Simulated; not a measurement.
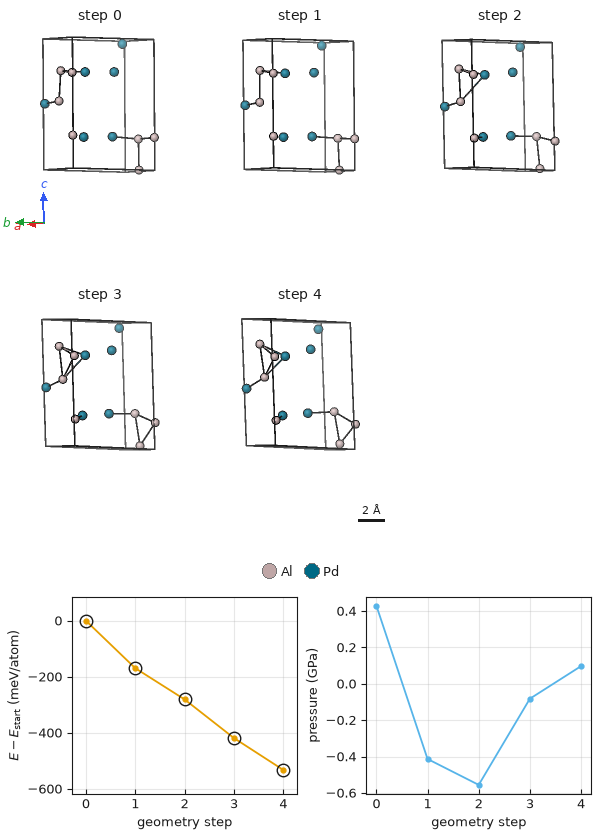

Frames of a relaxation of crystalline AlPd (a generated structure, set up in P1) (coarse preliminary run), marked on the history of the run. Style: ball-and-stick. Shown: the cell of the calculation, from a free direction.

Level of theory: DFT PBE, scalar-relativistic, plane waves, PAW. Set-up: plane-wave cutoff 420 eV; k-point mesh 4 × 4 × 2; occupations gaussian; smearing width 0.2 eV; no spin polarisation; cell and atoms relaxed; force threshold 0.025 eV/Å; at most 60 steps.

> Describe the path.

The run was cut off at its time limit before the relaxation converged, so the last structure is only a point on the way. An Al atom moves most relative to the cell: 0.59 Å along [1 1 2]. Largest moves by element: Al 0.59 Å, Pd 0.56 Å. The drawn cell changes as follows: a 5.041 → 4.743 Å (−5.9 %), b 7.234 → 6.962 Å (−3.8 %), c 10.337 → 10.017 Å (−3.1 %), α 89.4° → 87.0°, β 89.1° → 86.2°, γ 89.7° → 86.8°; the volume changes by −12.6 %. Some distances before and after: Al–Pd 3.611 → 2.593 Å, Al–Al 3.518 → 2.579 Å, Al–Pd 3.194 → 2.389 Å, Al–Pd 3.230 → 2.465 Å. New bonds form, among them: Al–Al (3.01 → 2.49 Å), Al–Pd (3.19 → 2.39 Å), Al–Pd (3.23 → 2.46 Å), Al–Pd (3.61 → 2.59 Å). Bond angles that change, for instance: Al–Al–Al 172.8° → 128.5°, Pd–Al–Pd 173.1° → 136.5°, Al–Pd–Al 173.1° → 136.5°. The space group stays P1 (No. 1). Over 4 geometry steps the energy falls by 533 meV per atom. The largest force component goes from 6.8 to 0.97 eV/Å. Pressure: 0.43 GPa at the start and 0.10 GPa at the end. Cost: 2.2 min on 1 thread of Intel(R) Xeon(R) 6975P-C (Granite Rapids), on a shared host, peak memory 0.8 GiB. From step 0 to 1: an Al atom moves most (0.19 Å), volume −3.0 %, energy −169 meV per atom. From step 1 to 2: an Al atom moves most (0.19 Å), volume −3.1 %, energy −112 meV per atom. From step 2 to 3: a Pd atom moves most (0.20 Å), volume −4.4 %, energy −138 meV per atom. From step 3 to 4: an Al atom moves most (0.18 Å), volume −2.7 %, energy −114 meV per atom.
